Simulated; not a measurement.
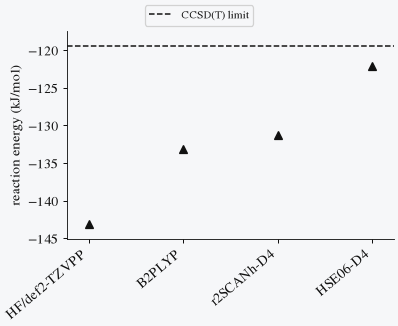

Electronic reaction energy of CH₃BCl₂ (CB(Cl)Cl) + HF (F) → BCl₂F (FB(Cl)Cl) + CH₄ (C) (SMILES in brackets) at several levels (functionals in def2-TZVPP unless a basis is named), isolated molecules at PBE0-D4 triple-zeta geometries, minima by their frequencies, no zero-point or thermal terms. The line is frozen-core CCSD(T) at the basis limit (MP2 extrapolated from triple and quadruple zeta, plus CCSD(T) less MP2 in a smaller set). B2PLYP holds a correlation term that converges slowly with the basis, so part of the distance to the limit is basis error. No dispersion term is added to B2PLYP. The limit lies 6.0 kJ/mol from CCSD(T)/def2-TZVPP, so the line itself is uncertain by a part of that.

### What do zero-point energy and temperature add?

Zero-point change 4.1 kJ/mol; at 298.15 K and 1 bar the CCSD(T) limit plus thermal terms gives an enthalpy of reaction of −117.1 and a free energy of −111.2 kJ/mol (harmonic PBE0-D4 modes, ideal gas).

### Which level comes closest to the line (CCSD(T) limit), and which misses most?

Closest HSE06-D4 (−122.1 kJ/mol), against −119.4 kJ/mol; farthest HF/def2-TZVPP (−143.1 kJ/mol).
